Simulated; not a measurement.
System: TiBe₂H₆.

```
Ti Be H
1.0
     6.20651    0.00000    0.00000
     0.00000    6.20651    0.00000
     0.00000    0.00000    6.20651
Ti Be H
4 8 24
Direct
  0.00000 0.00000 0.00000
  0.50000 0.50000 0.00000
  0.50000 0.00000 0.50000
  0.00000 0.50000 0.50000
  0.75000 0.25000 0.25000
  0.25000 0.75000 0.25000
  0.25000 0.25000 0.75000
  0.75000 0.75000 0.75000
  0.25000 0.25000 0.25000
  0.75000 0.75000 0.25000
  0.75000 0.25000 0.75000
  0.25000 0.75000 0.75000
  0.00000 0.25000 0.25000
  0.50000 0.75000 0.25000
  0.50000 0.25000 0.75000
  0.00000 0.75000 0.75000
  0.50000 0.25000 0.25000
  0.00000 0.75000 0.25000
  0.00000 0.25000 0.75000
  0.50000 0.75000 0.75000
  0.25000 0.00000 0.25000
  0.75000 0.50000 0.25000
  0.75000 0.00000 0.75000
  0.25000 0.50000 0.75000
  0.75000 0.00000 0.25000
  0.25000 0.50000 0.25000
  0.25000 0.00000 0.75000
  0.75000 0.50000 0.75000
  0.25000 0.25000 0.00000
  0.75000 0.75000 0.00000
  0.75000 0.25000 0.50000
  0.25000 0.75000 0.50000
  0.75000 0.25000 0.00000
  0.25000 0.75000 0.00000
  0.25000 0.25000 0.50000
  0.75000 0.75000 0.50000
```

Space group Fm-3m; a structure generated by program, which may or may not match a known phase; spin-polarised.

Method: DFT PBE, scalar-relativistic, plane waves, PAW.

Q: Predict the valence pseudo-density, electron localisation function and spin density between the atoms.

A: Be–H (1.55 Å): ρ at the midpoint is about 0.36 e/Å³; the ELF climbs to about 1 towards the hydrogen.
Ti–H (2.19 Å): ρ at the midpoint is about 0.27 e/Å³; the ELF climbs to about 1 towards the hydrogen.
The largest spin moments sit on Ti: +1.2 μB (×4) in one cell of 36 atoms: parallel main moments, as they must be, since the calculation's own cell holds one magnetic site. The cell of the calculation (9 atoms) carries 2.0 μB of net spin moment.

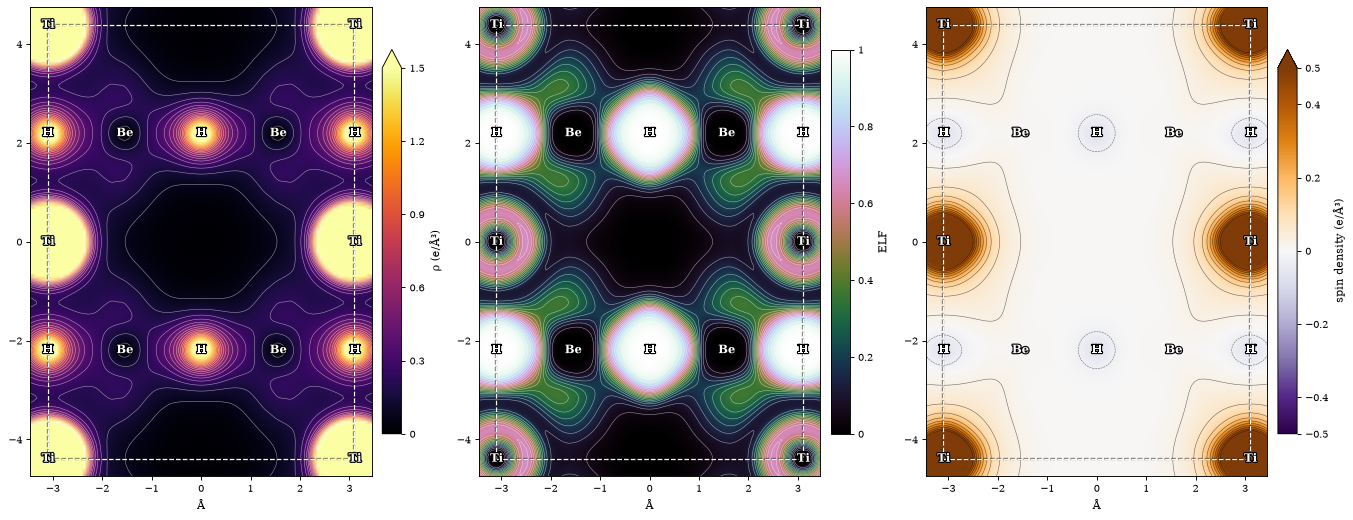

Computed valence pseudo-density, electron localisation function and spin density on the (011) plane of the conventional cell, in this order. 

In a PAW calculation such maps are meaningful between the atoms, not at the nuclei.

The PBE cell relaxation behind this (9 atoms in its input) took 37 s of wall time on one thread of Arm Neoverse V1, with a peak memory of 0.41 GiB. The command was `dft run input.yaml --threads 1 --pin off --max-ram 2048MiB --backend cpu --events-out ev --progress --plain --runs-dir out`. The host was shared, and the program was a development build.
